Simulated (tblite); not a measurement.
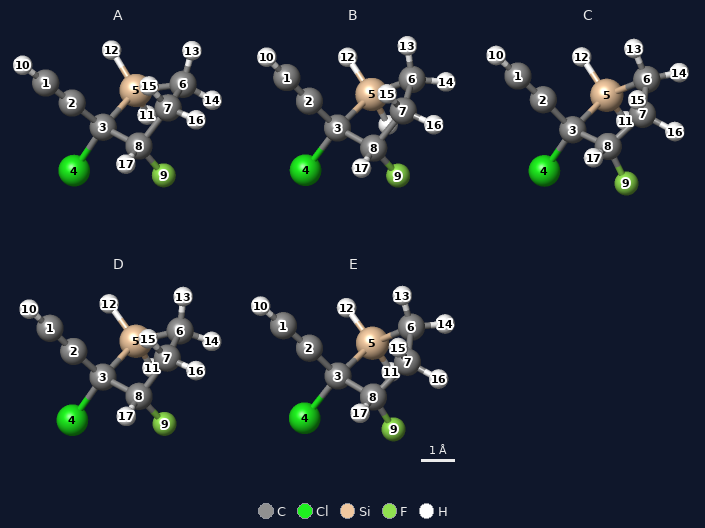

5 geometries from one relaxation of C6H8ClFSi, in shuffled order. Style: ball-and-stick. Shown from a free direction.

Method: GFN2-xTB geometry optimisation, gas phase in tblite. 

Put them in the order of the run, from the start to the converged end.

Answer. C, E, B, D, A. They are steps 0, 25, 48, 73, 113, at +13.1 kcal/mol, +2.18 kcal/mol, +1.04 kcal/mol, +0.39 kcal/mol relative to the last. H13 moves most after the best rigid fit: 0.93 Å. By element the largest moves are H 0.93 Å, F 0.36 Å, C 0.28 Å, Si 0.15 Å, Cl 0.01 Å. Among the contacts that change: C6–C7 1.475 → 1.536 Å, C7–C8 1.464 → 1.525 Å, C3–Cl4 1.748 → 1.806 Å, C3–C8 1.482 → 1.529 Å. Bond angles that change, for instance: Si5–C6–H13 105.5° → 114.2°, C7–C6–H14 117.5° → 109.2°, C3–C8–C7 114.2° → 106.8°. Among other motions, torsion angles change about C6–C7 by about 45°, C7–C8 by about 35°, Si5–C6 by about 30°. After 113 geometry steps the energy has fallen by 13.1 kcal/mol. Cost: 3.6 s on 1 thread of Intel(R) Xeon(R) Processor @ 2.50GHz, with other jobs on the host.
